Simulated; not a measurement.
# 6-layer 1T-MgBr2 (AA) in a perpendicular field

Wanted: the out-of-plane response of the 6-layer 1T-MgBr2 (AA). A positive field points along +c.

Calculated with an electronic-structure code; plane-wave DFT, PBE-D3(BJ), built-in PAW.

## Step 1: Starting point

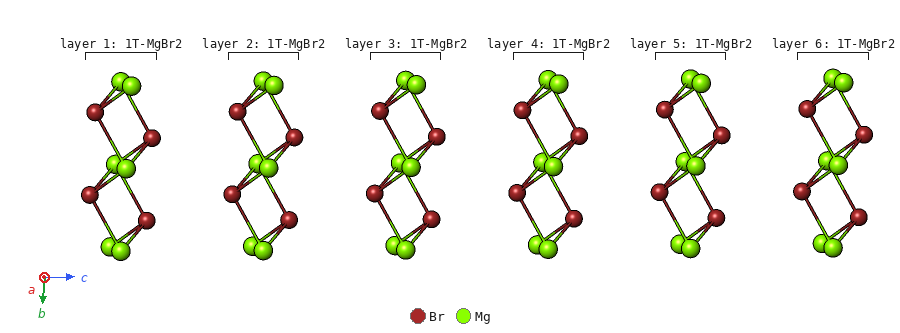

The cell as given, from the side, with the c axis across the page (bromine red, magnesium green). 1×2×1 cells are drawn. Some periodic images of atoms are drawn too.

The cell holds 18 atoms: 12 Br and 6 Mg. Its edges and angles: a = 3.880 Å, b = 3.880 Å, c = 92.757 Å, α = 90.0°, β = 90.0°, γ = 120.0°. Regions: layer 1: 1T-MgBr2, 3 atoms (2 Br and 1 Mg); layer 2: 1T-MgBr2, 3 atoms (2 Br and 1 Mg); layer 3: 1T-MgBr2, 3 atoms (2 Br and 1 Mg); layer 4: 1T-MgBr2, 3 atoms (2 Br and 1 Mg); layer 5: 1T-MgBr2, 3 atoms (2 Br and 1 Mg); layer 6: 1T-MgBr2, 3 atoms (2 Br and 1 Mg). Vacuum lies along c.

## Step 2: Relaxation

The starting cell is a guess, so the in-plane lattice and the atoms are relaxed first, with the slab cut off from its images along the normal.

Contents of input.yaml:

```yaml
crystal:
  lattice:
    - [3.88, 0.0, 0.0]
    - [-1.94, 3.3601785667, 0.0]
    - [0.0, 0.0, 92.7572741766]
  atoms:
    - { symbol: Br, position: [0.6666666667, 0.3333333333, 0.3336665536] }
    - { symbol: Mg, position: [0.0, 0.0, 0.3470143605] }
    - { symbol: Br, position: [0.3333333333, 0.6666666667, 0.3603621674] }
    - { symbol: Br, position: [0.6666666667, 0.3333333333, 0.3948608094] }
    - { symbol: Mg, position: [0.0, 0.0, 0.4082086163] }
    - { symbol: Br, position: [0.3333333333, 0.6666666667, 0.4215564232] }
    - { symbol: Br, position: [0.6666666667, 0.3333333333, 0.4560550653] }
    - { symbol: Mg, position: [0.0, 0.0, 0.4694028721] }
    - { symbol: Br, position: [0.3333333333, 0.6666666667, 0.482750679] }
    - { symbol: Br, position: [0.6666666667, 0.3333333333, 0.517249321] }
    - { symbol: Mg, position: [0.0, 0.0, 0.5305971279] }
    - { symbol: Br, position: [0.3333333333, 0.6666666667, 0.5439449347] }
    - { symbol: Br, position: [0.6666666667, 0.3333333333, 0.5784435768] }
    - { symbol: Mg, position: [0.0, 0.0, 0.5917913837] }
    - { symbol: Br, position: [0.3333333333, 0.6666666667, 0.6051391906] }
    - { symbol: Br, position: [0.6666666667, 0.3333333333, 0.6396378326] }
    - { symbol: Mg, position: [0.0, 0.0, 0.6529856395] }
    - { symbol: Br, position: [0.3333333333, 0.6666666667, 0.6663334464] }
  periodic: [true, true, false]
kpoints:
  mp_grid: { grid: [12, 12, 1] }
hamiltonian:
  xc: pbe
  dispersion: d3bj
scf:
  occupations: { method: fermi_dirac, width: 0.05 }
  convergence: { dr2_threshold: 1.0e-09 }
relax:
  f_tol: 0.004
  max_steps: 90
  cell: {}
output:
  write_potential: true
  write_density: true
  volumetric_format: npy
```

The run is started by

```console
> dft run input.yaml --threads 4 --pin off --max-ram 16384MiB --backend cpu --events-out ev --progress --plain --runs-dir out
```

Numbers of over 12 decimals in the logs are rounded to 6 here.

What it wrote:

```text
Warning: relax.cell: scf.convergence.dr2_threshold = 1e-9 eV is looser than the 1.07828540513e-10 eV advised for a relaxation that steers and ends on the stress (1e-10 eV for each atom of the cell: 18, times the square of relax.cell.stress_2d_tol = 0.05 N/m over 40.9 Å (the atoms' height at the walk's start and 5 Å past either face), 1.224e-2 GPa, over a crystal's default 0.05). What an SCF threshold leaves in a stress goes as its square root, and in the free energy as the threshold itself, and one threshold admits the most on a small cell: [figures from the program's tests cut] Set scf.convergence.dr2_threshold to 1.07828540513e-10 eV or tighter. [rest of the remark cut]
Engine: dft, aarch64-unknown-linux-gnu
Pseudopotentials: kind: paw
Pseudopotential: Br, paw, valence charge 7, recommended cutoff 420 eV (normal), Br.paw
Pseudopotential: Mg, paw, valence charge 10, recommended cutoff 420 eV (normal), Mg.paw
Functional definition: PBE
  parameter kappa = 0.804
  parameter beta = 0.066725
  exchange = pbe_x(kappa = kappa, mu = beta*pi^2/3)
  correlation = pbe_c(beta = beta)
Crystal: 18 atoms, lattice volume = 1209.322 Å³
Basis set: ecut = 420 eV, 23865 PW (Γ), exchange–correlation on 54×54×1250 points (8 copies of the dense FFT grid, shifted against one another)
Bands: 90, of which v1, the nominal top of the filled ones, is band 72 counted from 1 (71 counted from 0)
Symmetry: 12 space group operations
Space group: P-3m1 (ITA 164), of the structure as read, at distance tolerance 1.1e-4 Å
k-points: 19 of 144
Non-local potential: Br, projectors of the file, l = 0: 2, l = 1: 2, l = 2: 2
Non-local potential: Mg, projectors of the file, l = 0: 3, l = 1: 2, l = 2: 1
PAW form: soft (Blöchl's): semilocal exchange-correlation on the pseudo side does not see the compensation charge
PAW one-centre angular grid: Br, 110 points (default); XC on 64 Gauss nodes
PAW one-centre angular grid: Mg, 110 points (default); XC on 64 Gauss nodes
Initial density: superposition of atomic densities (neutral atoms: chi_scale 0, normalization atom), corrected by the library's trained network
Initial wavefunctions: pseudopotential atomic-orbital guess
Functional: x = pbe(κ = 0.804, μ = 0.219515), c = pbe(β = 0.066725)
SCF iter   1: F=—  HF=-44969.810130 eV  |F-HF|=—  |Δ(HF+E_count)|=         —  Δρ=3.26e-4  dr2=2.48e-3  ethr=1.77e-3  ⟨swp⟩=18.4  Hψ=12870  notcnv=0  defer=41
preconditioner: auto → Resta (q_TF=auto, 1.914 Å⁻¹)  ε∞=1.8  [insulator: Δε(μ)=4.285 eV  Ē_g=11.855 eV  σ=0.050 eV  W_gap=1.00  n_scr=134 (ndim 8)  ℏωp=10.5 eV  f_vac=0.629  D(μ)=0.00/eV (n_scr^D=0)  ε∞_Penn≈1.8  vacuum switching on, ρ_ref=1.0e-2 e/Å³]
SCF iter   2: F=—  HF=-44969.817823 eV  |F-HF|=—  |Δ(HF+E_count)|=   7.69e-3  Δρ=1.92e-4  dr2=5.14e-4  ethr=1.72e-6  ⟨swp⟩=4.3  Hψ=5396  notcnv=0  defer=143
SCF iter   3: F=—  HF=-44969.818136 eV  |F-HF|=—  |Δ(HF+E_count)|=   3.13e-4  Δρ=8.19e-5  dr2=7.27e-5  ethr=3.57e-7  ⟨swp⟩=2.6  Hψ=2655  notcnv=0  defer=143
SCF iter   4: F=—  HF=-44969.818399 eV  |F-HF|=—  |Δ(HF+E_count)|=   2.63e-4  Δρ=2.19e-5  dr2=9.44e-6  ethr=5.05e-8  ⟨swp⟩=2.7  Hψ=2866  notcnv=0  defer=143
SCF iter   5: F=—  HF=-44969.818328 eV  |F-HF|=—  |Δ(HF+E_count)|=   7.04e-5  Δρ=7.03e-6  dr2=8.22e-7  ethr=6.55e-9  ⟨swp⟩=3.1  Hψ=2947  notcnv=0  defer=143
SCF iter   6: F=—  HF=-44969.818329 eV  |F-HF|=—  |Δ(HF+E_count)|=   9.11e-7  Δρ=2.30e-6  dr2=9.67e-8  ethr=5.71e-10  ⟨swp⟩=2.5  Hψ=2730  notcnv=0  defer=143
SCF iter   7: F=—  HF=-44969.818329 eV  |F-HF|=—  |Δ(HF+E_count)|=   1.29e-7  Δρ=4.83e-7  dr2=7.34e-9  ethr=6.71e-11  ⟨swp⟩=2.8  Hψ=2990  notcnv=0  defer=143
SCF iter   8: F=—  HF=-44969.818329 eV  |F-HF|=—  |Δ(HF+E_count)|=   7.53e-9  Δρ=2.09e-7  dr2=1.32e-9  ethr=1.00e-12  ⟨swp⟩=11.4  Hψ=12864  notcnv=0
SCF iter   9: F=-44969.818329 eV  HF=-44969.818329 eV  |F-HF|=1.16e-10  |Δ(HF+E_count)|=  2.47e-10  Δρ=7.89e-8  dr2=1.13e-10  ethr=1.00e-12  ⟨swp⟩=9.4  Hψ=10323  notcnv=0
SCF 1 converged in 9 iterations: F = -44969.818329 eV  dr2 = 1.13e-10
  greatest PAW one-centre occupation: 1.000 electrons in one spin orbital (limit 2), on the Mg atom at site 13 (counted from 0), in its partial waves of l = 0
relax step   1: F+E_penalty+E_count = -44969.81832923 eV  Δ(F+E_penalty+E_count) = +0.000e0 eV  max|allowed force component| = 1.805e0 eV/Å  Δτ_max = 0.0000 Å  P = +19.159 N/m  Ω = 1209.322 Å³  fix = [c, alpha, beta]  reactions: c +0.000 N/m  (9 SCF iters, accepted)
Crystal: 18 atoms, lattice volume = 1215.790 Å³
Basis set: ecut = 420 eV, 24057 PW (Γ), exchange–correlation on 54×54×1250 points (8 copies of the dense FFT grid, shifted against one another)
Initial density: handed on by an earlier stage of this run
Initial wavefunctions: those handed on with the density
iter 1 solved again at ethr=2.35e-4 eV; its pass at ethr=3.10e-3 eV (dr2=3.38e-1 eV) is discarded
SCF iter   1: F=—  HF=-44972.072930 eV  |F-HF|=—  |Δ(HF+E_count)|=         —  Δρ=3.60e-3  dr2=3.01e-1  ethr=2.35e-4  ⟨swp⟩=5.6  Hψ=11143  notcnv=0  defer=1
preconditioner: auto → Resta (q_TF=auto, 1.912 Å⁻¹)  ε∞=1.8  [insulator: Δε(μ)=3.981 eV  Ē_g=11.519 eV  σ=0.050 eV  W_gap=1.00  n_scr=134 (ndim 8)  ℏωp=10.4 eV  f_vac=0.625  D(μ)=0.00/eV (n_scr^D=0)  ε∞_Penn≈1.8  vacuum switching on, ρ_ref=9.6e-3 e/Å³]
SCF iter   2: F=—  HF=-44971.996404 eV  |F-HF|=—  |Δ(HF+E_count)|=   7.65e-2  Δρ=1.61e-3  dr2=2.61e-2  ethr=2.09e-4  ⟨swp⟩=3.6  Hψ=3495  notcnv=0  defer=42
SCF iter   3: F=—  HF=-44971.993278 eV  |F-HF|=—  |Δ(HF+E_count)|=   3.13e-3  Δρ=6.07e-4  dr2=3.98e-3  ethr=1.81e-5  ⟨swp⟩=2.3  Hψ=2706  notcnv=0  defer=42
SCF iter   4: F=—  HF=-44971.993864 eV  |F-HF|=—  |Δ(HF+E_count)|=   5.86e-4  Δρ=9.89e-5  dr2=1.59e-4  ethr=2.76e-6  ⟨swp⟩=2.3  Hψ=2787  notcnv=0  defer=42
SCF iter   5: F=—  HF=-44971.993890 eV  |F-HF|=—  |Δ(HF+E_count)|=   2.67e-5  Δρ=3.88e-5  dr2=8.16e-5  ethr=1.10e-7  ⟨swp⟩=3.0  Hψ=3247  notcnv=0  defer=42
SCF iter   6: F=—  HF=-44971.993933 eV  |F-HF|=—  |Δ(HF+E_count)|=   4.28e-5  Δρ=9.14e-6  dr2=9.76e-7  ethr=5.66e-8  ⟨swp⟩=2.5  Hψ=2391  notcnv=0  defer=42
SCF iter   7: F=—  HF=-44971.993852 eV  |F-HF|=—  |Δ(HF+E_count)|=   8.08e-5  Δρ=2.70e-6  dr2=1.35e-7  ethr=6.78e-10  ⟨swp⟩=3.1  Hψ=3369  notcnv=0  defer=43
SCF iter   8: F=—  HF=-44971.993852 eV  |F-HF|=—  |Δ(HF+E_count)|=   5.86e-8  Δρ=1.01e-6  dr2=2.26e-8  ethr=9.35e-11  ⟨swp⟩=3.1  Hψ=2992  notcnv=0  defer=43
SCF iter   9: F=—  HF=-44971.993852 eV  |F-HF|=—  |Δ(HF+E_count)|=   5.92e-9  Δρ=2.67e-7  dr2=1.92e-9  ethr=1.57e-11  ⟨swp⟩=2.8  Hψ=2684  notcnv=0  defer=43
[...]
relax step  11: F+E_penalty+E_count = -44972.39792585 eV  Δ(F+E_penalty+E_count) = -2.108e-3 eV  max|allowed force component| = 2.786e-2 eV/Å  Δτ_max = 0.1107 Å  P = -0.128 N/m  Ω = 1174.232 Å³  energy of the carried Pulay correction = +9.598e-4 eV  fix = [c, alpha, beta]  reactions: c -0.000 N/m  (9 SCF iters, accepted)
relax step  12: F+E_penalty+E_count = -44972.39844458 eV  Δ(F+E_penalty+E_count) = -5.187e-4 eV  max|allowed force component| = 1.096e-3 eV/Å  Δτ_max = 0.0159 Å  P = -0.020 N/m  Ω = 1172.534 Å³  energy of the carried Pulay correction = +1.007e-3 eV  fix = [c, alpha, beta]  reactions: c -0.000 N/m  (7 SCF iters, accepted)
Initial wavefunctions: pseudopotential atomic-orbital guess (no wavefunctions were taken with the density)
iter 1 solved again at ethr=1.93e-6 eV; its pass at ethr=3.10e-3 eV (dr2=2.78e-3 eV) is discarded
SCF iter   1: F=—  HF=-44972.397477 eV  |F-HF|=—  |Δ(HF+E_count)|=         —  Δρ=1.03e-5  dr2=2.31e-7  ethr=1.93e-6  ⟨swp⟩=6.6  Hψ=18016  notcnv=0  defer=3
eigensolver tolerance schedule: the retry pair's looser diagonalisation over-reported the residual by 12051.38 of it (diagonalisation noise at an unbounded share of the residual, at the tolerance the schedule requests for it); recorded, not acted on — ethr = c·dr2/N_el stays at c = 1.0e-1
preconditioner: auto → Resta (q_TF=auto, 1.924 Å⁻¹)  ε∞=1.9  [insulator: Δε(μ)=4.477 eV  Ē_g=11.407 eV  σ=0.050 eV  W_gap=1.00  n_scr=110 (ndim 8)  ℏωp=10.6 eV  f_vac=0.591  D(μ)=0.00/eV (n_scr^D=0)  ε∞_Penn≈1.9  vacuum switching on, ρ_ref=9.4e-3 e/Å³]
SCF iter   2: F=—  HF=-44972.397425 eV  |F-HF|=—  |Δ(HF+E_count)|=   5.27e-5  Δρ=5.72e-6  dr2=7.94e-8  ethr=1.60e-10  ⟨swp⟩=5.8  Hψ=6630  notcnv=0  defer=2
SCF iter   3: F=—  HF=-44972.397425 eV  |F-HF|=—  |Δ(HF+E_count)|=   2.05e-7  Δρ=2.42e-6  dr2=1.03e-8  ethr=5.51e-11  ⟨swp⟩=2.8  Hψ=3261  notcnv=0  defer=2
SCF iter   4: F=-44972.397425 eV  HF=-44972.397425 eV  |F-HF|=4.26e-9  |Δ(HF+E_count)|=   5.33e-8  Δρ=2.49e-7  dr2=3.46e-10  ethr=1.00e-12  ⟨swp⟩=27.2  Hψ=16396  notcnv=0
SCF 13 converged in 4 iterations: F = -44972.397425 eV  dr2 = 3.46e-10
relax step  13: F+E_penalty+E_count = -44972.39742504 eV  Δ(F+E_penalty+E_count) = +1.020e-3 eV  max|allowed force component| = 1.049e-3 eV/Å  Δτ_max = 0.0000 Å  P = -0.016 N/m  Ω = 1172.534 Å³  fix = [c, alpha, beta]  reactions: c -0.000 N/m  stress off target by 1.57e-2 N/m on what of the cell is left free  SCF on the basis re-selected at this cell (its energy is not comparable with the rows above)  (4 SCF iters)
basis re-selected at this cell: Δ(F+E_penalty+E_count) = +1.020e-3 eV, ΔP = +0.004 N/m vs the last step (what re-selecting the basis moved, of the pressure what is left beyond the Pulay correction that the steps carried, after the strain that the cell walked since its last selection, with what the two solves' SCF thresholds leave and, on support functions, any second-order correction that the steps lacked; it is no m [...]
WARN: The output density's exchange-correlation potential varies sharply where the density is thin. Do not read a vacuum level from v_tot or v_xc, or from such a field of the output density. On a cell that repeats whose density bears no net charge and no dipole along the vacuum's axis use v_es (v_loc + v_h of the components); under efield.dipole_correction with no amplitude use v_es + v_field, which holds any externa [...]
SCF converged after 4 iterations
Free energy (F): -44972.397425 eV
Harris-Foulkes:  -44972.397425 eV  (|F-HF|=4.26e-9)
Internal energy: -44972.397425 eV  (E = F + TS)
E sigma→0 (E₀):  -44972.397425 eV
Fermi energy:    -4.932454 eV
--- Per-component energies (eV) ---
  E_band       = -3838.756436
  E_kinetic    = 2066.030755
  E_local      = -1604909.882385  (includes V_loc(G=0)·N_el)
  E_nonlocal   = 1417.012649
  E_hartree    = 799688.180980
  E_xc         = -3353.899878
  E_vxc        = -1475.019724  (∫ρ·V_xc dr)
  E_paw        = -28717.177564  (= ΣΔE_a)
  E_vpaw       = -313.265687  (= ΣTr[D̂ρ^β])
  E_aug_tail   = -0.000039  (compensation charges beyond the density's cutoff)
  E_ewald      = 788841.837520
  E_disp       = -4.499463  (pairwise vdW)
  E_smearing   = -0.000000  (= −TS)
  E_closure    = -0.000000  (closes the sum)
  Σ components = -44972.397425   (vs F -44972.397425, Δ=0.00e0)
--- Forces (eV/Å), atoms counted from 1 ---
  atom   1  Br     0.00000000    -0.00000000    -0.00007589
  atom   2  Mg    -0.00000000    -0.00000000     0.00056650
  atom   3  Br    -0.00000000     0.00000000    -0.00104888
  atom   4  Br     0.00000000    -0.00000000     0.00074001
  atom   5  Mg     0.00000000     0.00000000     0.00097564
  atom   6  Br    -0.00000000     0.00000000    -0.00095619
  atom   7  Br     0.00000000    -0.00000000     0.00025628
  atom   8  Mg    -0.00000000    -0.00000000    -0.00056686
  atom   9  Br    -0.00000000     0.00000000     0.00101400
  atom  10  Br     0.00000000    -0.00000000    -0.00101400
  atom  11  Mg     0.00000000     0.00000000     0.00056686
  atom  12  Br     0.00000000     0.00000000    -0.00025628
  atom  13  Br     0.00000000    -0.00000000     0.00095619
  atom  14  Mg    -0.00000000    -0.00000000    -0.00097564
  atom  15  Br    -0.00000000     0.00000000    -0.00074001
  atom  16  Br     0.00000000    -0.00000000     0.00104888
  atom  17  Mg    -0.00000000     0.00000000    -0.00056650
  atom  18  Br    -0.00000000     0.00000000     0.00007589
  max |Σ_I F_I| component: 3.70e-17 eV/Å
--- 2D stress c σ (N/m, compression-positive) ---
       -0.015666       0.000000       0.000000
        0.000000      -0.015666      -0.000000
        0.000000      -0.000000      -0.000000
  P = ½ c Tr σ = -0.0157 N/m
--- Band table (eV; the first three rows and the last of 19) ---
  k-point 0: bands = [... 68 lower, -7.3264, -7.3211, -7.3211, -7.2499, -2.7694, -2.6387, -2.4298, -2.1726, ... 14 higher]
  k-point 1: bands = [... 68 lower, -7.3457, -7.3436, -7.3362, -7.2461, -2.4497, -2.3377, -2.1543, -1.9233, ... 14 higher]
  k-point 2: bands = [... 68 lower, -7.4059, -7.3942, -7.3893, -7.3073, -1.7588, -1.6931, -1.5804 (-1.5804°), -1.4329 (-1.4329°), ... 14 higher]
  k-point 18: bands = [... 68 lower, -7.8315, -7.8315, -7.7577, -7.7577, -1.3325, -1.2283, -1.0719, -0.8900, ... 14 higher]
  ° read free of the cell's end (the report's vacuum.weakly_bound_levels)
--- Relaxed structure (12 steps of the walk, 12 accepted, 1 SCFs on fresh bases) ---
  F+E_penalty+E_count = -44972.39742504 eV   max|allowed force component| = 1.049e-3 eV/Å   (the final SCF, on the basis selected at the relaxed cell)
  cell:  # Å, volume = 1172.5336 Å³
    - [3.820528, 0, 0]
    - [-1.910264, 3.308674, 0]
    - [0, 0, 92.7572741766]
  atoms:
    - { symbol: Br, position: [0.666667, 0.333333, 0.314296] }
    - { symbol: Mg, position: [0, 0, 0.330650] }
    - { symbol: Br, position: [0.333333, 0.666667, 0.346956] }
    - { symbol: Br, position: [0.666667, 0.333333, 0.382138] }
    - { symbol: Mg, position: [0, 0, 0.398431] }
    - { symbol: Br, position: [0.333333, 0.666667, 0.414725] }
    - { symbol: Br, position: [0.666667, 0.333333, 0.449848] }
    - { symbol: Mg, position: [0, 0, 0.466140] }
    - { symbol: Br, position: [0.333333, 0.666667, 0.482430] }
    - { symbol: Br, position: [0.666667, 0.333333, 0.517570] }
    - { symbol: Mg, position: [0, 0, 0.533860] }
    - { symbol: Br, position: [0.333333, 0.666667, 0.550152] }
    - { symbol: Br, position: [0.666667, 0.333333, 0.585275] }
    - { symbol: Mg, position: [0, 0, 0.601569] }
    - { symbol: Br, position: [0.333333, 0.666667, 0.617862] }
    - { symbol: Br, position: [0.666667, 0.333333, 0.653044] }
    - { symbol: Mg, position: [0, 0, 0.669350] }
    - { symbol: Br, position: [0.333333, 0.666667, 0.685704] }
```

Elapsed: 8 min, on 4 threads of Arm Neoverse V1, shared host; peak memory 3.3 GiB.

The steps of the relaxation:

```
step  energy less that of the first step (eV)  largest force component (eV/Å)  volume (Å³)
   1                                   0.0000                          1.8053      1209.32
   2                                  -2.1755                          0.3700      1215.79
   3                                  -2.2868                          0.1864      1212.70
   4                                  -2.3664                          0.0714      1202.54
   5                                  -2.4308                          0.0653      1193.49
   6                                  -2.4696                          0.1230      1185.58
   7                                  -2.5244                          0.0304      1180.28
   8                                  -2.5550                          0.0531      1175.83
   9                                  -2.5674                          0.0625      1178.40
  10                                  -2.5775                          0.0459      1170.54
  11                                  -2.5796                          0.0279      1174.23
  12                                  -2.5801                          0.0011      1172.53
 13*                                  -2.5791                          0.0010      1172.53
```

Relaxation steps marked * repeat the geometry before them on a plane-wave basis chosen anew for their cell, so energy and pressure can jump there.

Forces are held to the 12 operations that the run works with; a distortion that breaks them can't arise in this run.

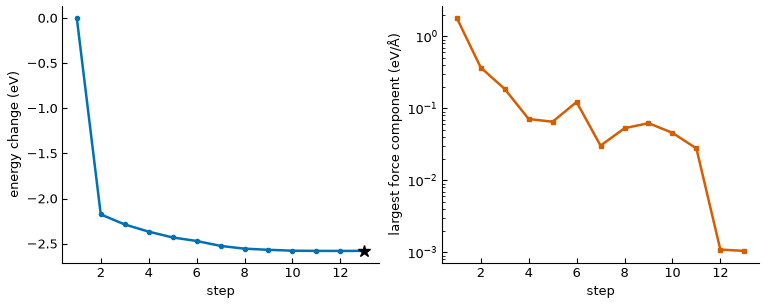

Energy and largest force along the relaxation. Stars mark steps on a basis chosen anew.

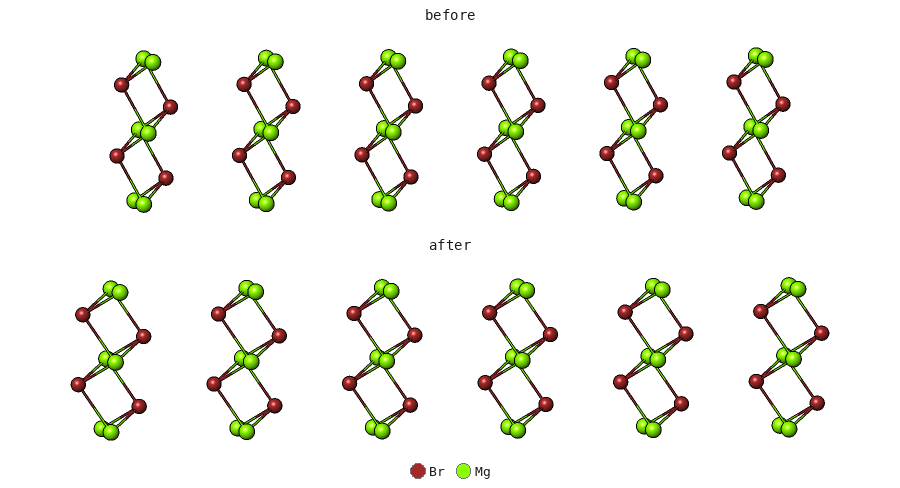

The structure before and after the relaxation, drawn at the same scale.

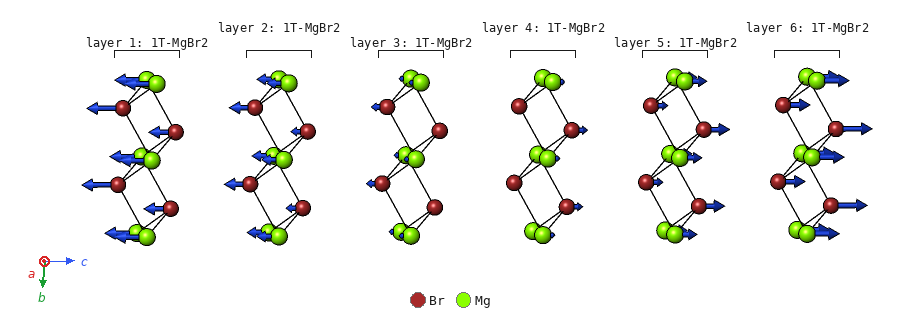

Displacements in the relaxation, scaled, measured against the changing cell; the longest in the cell stands for 1.80 Å. 1×2×1 cells are drawn. Some periodic images of atoms are drawn too.

```
cell as run  before  after  change
      a (Å)   3.880  3.821  -1.5 %
      b (Å)   3.880  3.821  -1.5 %
```

The atoms that moved most (Å, along periodic axes as changes of fractional coordinates times the final cell, across vacuum about the mean position):

```
atom     dx     dy      dz  length
 Br1  0.000  0.000  -1.797   1.797
Br18  0.000  0.000   1.797   1.797
 Mg2  0.000  0.000  -1.518   1.518
Mg17  0.000  0.000   1.518   1.518
 Br3  0.000  0.000  -1.243   1.243
Br16  0.000  0.000   1.243   1.243
Br15  0.000  0.000   1.180   1.180
 Br4  0.000  0.000  -1.180   1.180
```

Numbers from this step:

```
gap on the k-mesh : 4.477 eV
```

The lattice constant a goes from 3.880 to 3.821 Å.

[end of part 1 of 3]

[Logs are printed without paths, hosts, clocks, repeated set-up lines and the standing remarks that a program may print on its own settings, such as how far it seeks lower states.]

[Hosts, paths, dates, database ids (printed as entryN), source tags and the programs' standing remarks are cut or masked in the printed files.]

[Maps of the electrostatic potential energy from the program leave out the sawtooth potential of an applied field or a dipole correction, so their vacuum need not be flat; planar profiles and work functions include it.]
